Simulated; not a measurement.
# C2H5BO: inputs that go wrong

3 inputs were typed for C2H5BO. Each is run as it stands; the log then has to tell whether the result can be used.

Program: an electronic-structure code, Gaussian basis. Level of theory: the settings change from run to run. These are calculated values, not measurements.

**1. The molecule**

The structure was relaxed beforehand with PBE0-D4 in a triple-zeta def2 set.

SMILES `OC1BC1`, 9 atoms, charge 0, spin multiplicity 1.

Atoms are counted from 1 here; the program's logs count them from 0.

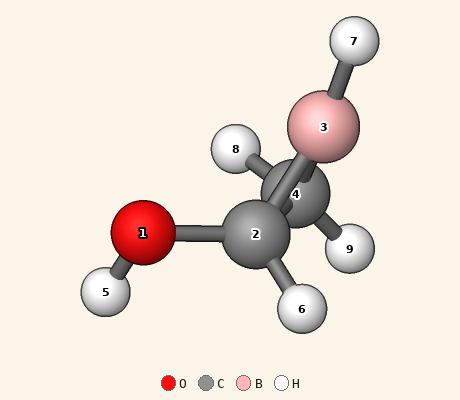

The structure; oxygen red, carbon grey, boron pink, hydrogen white; atoms are numbered from 1 in the order of the file.

**2. Input 1**

Input file in.yaml:

```yaml
crystal:
  periodic: [false, false, false]
  atoms:
    - {symbol: O, position_ang: [-0.372936, 0.864324, -1.430612]}
    - {symbol: C, position_ang: [0.128053, 0.597237, -0.154851]}
    - {symbol: h, position_ang: [1.101823, -0.550067, 0.091449]}
    - {symbol: C, position_ang: [-0.310674, -0.630730, 0.663089]}
    - {symbol: H, position_ang: [-1.275294, 1.183615, -1.335334]}
    - {symbol: H, position_ang: [0.243923, 1.472525, 0.489907]}
    - {symbol: H, position_ang: [2.100811, -1.121494, -0.186122]}
    - {symbol: H, position_ang: [-0.899491, -1.400449, 0.159306]}
    - {symbol: H, position_ang: [-0.627717, -0.461161, 1.685970]}
basis:
  gaussian: {orbitals: def2-SVPD}
magnetization: {spin_polarized: true, initial_magnetization: 0}
hamiltonian: {xc: {name: PBEsol}, dispersion: d3bjatm}
```

Launch:

```
$ dft run in.yaml --threads 2 --pin off --events-out ev --progress --plain --max-ram 4352MiB
```

Log:

```text
Error: YAML parse error: error: line 6 column 16: `h` is not an element symbol (H … Og, case-exact)
 --> <input>:6:16
  |
4 |     - {symbol: O, position_ang: [-0.372936, 0.864324, -1.430612]}
5 |     - {symbol: C, position_ang: [0.128053, 0.597237, -0.154851]}
6 |     - {symbol: h, position_ang: [1.101823, -0.550067, 0.091449]}
  |                ^ `h` is not an element symbol (H … Og, case-exact)
7 |     - {symbol: C, position_ang: [-0.310674, -0.630730, 0.663089]}
8 |     - {symbol: H, position_ang: [-1.275294, 1.183615, -1.335334]}
  |
```

It took 0.05 s on 2 threads of Arm Neoverse V1, shared host.

Diagnosis: Refused before any calculation. An element symbol is wrong. Cure: correct the symbol.

**3. Input 2**

Input file in.yaml:

```yaml
crystal:
  periodic: [true, true, true]
  atoms:
    - {symbol: O, position_ang: [-0.372936, 0.864324, -1.430612]}
    - {symbol: C, position_ang: [0.128053, 0.597237, -0.154851]}
    - {symbol: B, position_ang: [1.101823, -0.550067, 0.091449]}
    - {symbol: C, position_ang: [-0.310674, -0.630730, 0.663089]}
    - {symbol: H, position_ang: [-1.275294, 1.183615, -1.335334]}
    - {symbol: H, position_ang: [0.243923, 1.472525, 0.489907]}
    - {symbol: H, position_ang: [2.100811, -1.121494, -0.186122]}
    - {symbol: H, position_ang: [-0.899491, -1.400449, 0.159306]}
    - {symbol: H, position_ang: [-0.627717, -0.461161, 1.685970]}
basis:
  gaussian: {orbitals: def2-SVPD}
hamiltonian: {xc: {name: HF}}
correlation: {method: bccd_t, electrons: outside_noble_gas}
```

The command is unchanged.

Log:

```text
Error: YAML parse error: error: line 2 column 3: crystal: missing field `lattice` (a structure is typed as `lattice` and `atoms`, a molecule's as `atoms` in Å alone, or read from a run's directory, `checkpoint`)
 --> <input>:2:3
  |
1 | crystal:
2 |   periodic: [true, true, true]
  |   ^ crystal: missing field `lattice` (a structure is typed as `lattice` and `atoms`, a molecule's as `atoms` in Å alone, or read from a run's directory, `checkpoint`)
3 |   atoms:
4 |     - {symbol: O, position_ang: [-0.372936, 0.864324, -1.430612]}
  |
```

Run time: 0.05 s. Hardware: 2 threads of Arm Neoverse V1, shared host.

Diagnosis: The program refused the input. The molecule is marked periodic without a cell. Fix: set periodic to false, or give a lattice.

**4. Input 3**

Input file in.yaml:

```yaml
crystal:
  periodic: [false, false, false]
  atoms:
    - {symbol: O, position_ang: [-0.372936, 0.864324, -1.430612]}
    - {symbol: C, position_ang: [0.128053, 0.597237, -0.154851]}
    - {symbol: B, position_ang: [1.101823, -0.550067, 0.091449]}
    - {symbol: C, position_ang: [-0.310674, -0.630730, 0.663089]}
    - {symbol: H, position_ang: [-1.275294, 1.183615, -1.335334]}
    - {symbol: H, position_ang: [0.243923, 1.472525, 0.489907]}
    - {symbol: H, position_ang: [2.100811, -1.121494, -0.186122]}
    - {symbol: H, position_ang: [-0.899491, -1.400449, 0.159306]}
    - {symbol: H, position_ang: [-0.627717, -0.461161, 1.685970]}
basis:
  gaussian: {orbitals: "6-31G*"}
total_charge: 1
magnetization: {spin_polarized: true, initial_magnetization: 1}
hamiltonian: {xc: {name: M06-2X}, dispersion: d3bj}
output: {forces: true}
```

Launched as before.

Log:

```text
Error: YAML parse error: error: line 17 column 19: hamiltonian.xc: no functional is named "M06-2X"; the names, which are not case-sensitive, are SVWN5, SPW92, PBE, PBE0, PBEsol, revPBE, revPBE0, RPBE, rPW86-PBE, HSE06, wPBEh, LC-wPBE, HISS, HF, BLYP, B3LYP, B3LYP5, BHLYP, CAM-B3LYP, r2SCAN, r2SCANh, r2SCAN0, r2SCAN50, B97, wB97, wB97X, wB97X-V, B97M-V, wB97M-V, B2PLYP, B2GP-PLYP, PBE0-DH, PBE-QIDH
  --> <input>:17:19
   |
15 | total_charge: 1
16 | magnetization: {spin_polarized: true, initial_magnetization: 1}
17 | hamiltonian: {xc: {name: M06-2X}, dispersion: d3bj}
   |                   ^ hamiltonian.xc: no functional is named "M06-2X"; the names, which are not case-sensitive, are SVWN5, SPW92, PBE, PBE0, PBEsol, revPBE, revPBE0, RPBE, rPW86-PBE, HSE06, wPBEh, LC-wPBE, HISS, HF, BLYP, B3LYP, B3LYP5, BHLYP, CAM-B3LYP, r2SCAN, r2SCANh, r2SCAN0, r2SCAN50, B97, wB97, wB97X, wB97X-V, B97M-V, wB97M-V, B2PLYP, B2GP-PLYP, PBE0-DH, PBE-QIDH
18 | output: {forces: true}
   |
```

It took 0.05 s on 2 threads of Arm Neoverse V1, shared host.

**Diagnosis.** Refused before any calculation. The method's name isn't one that the program takes here. It also asks for charge 1 and multiplicity 2, another species or state than the molecule above. Fix: name a functional that the program knows, and set charge and spin to those of the species named.

**5. Summary**

```csv
input,level,ended,cause,time
1,PBEsol/def2-SVPD,refused,an element symbol is wrong,0.05 s
2,BCCD(T)/def2-SVPD,refused,the molecule is marked periodic without a cell,0.05 s
3,M06-2X/6-31G*,refused,the method's name isn't one that the program takes here,0.05 s
```

In words: 3 refused. A refusal costs next to no computing time.
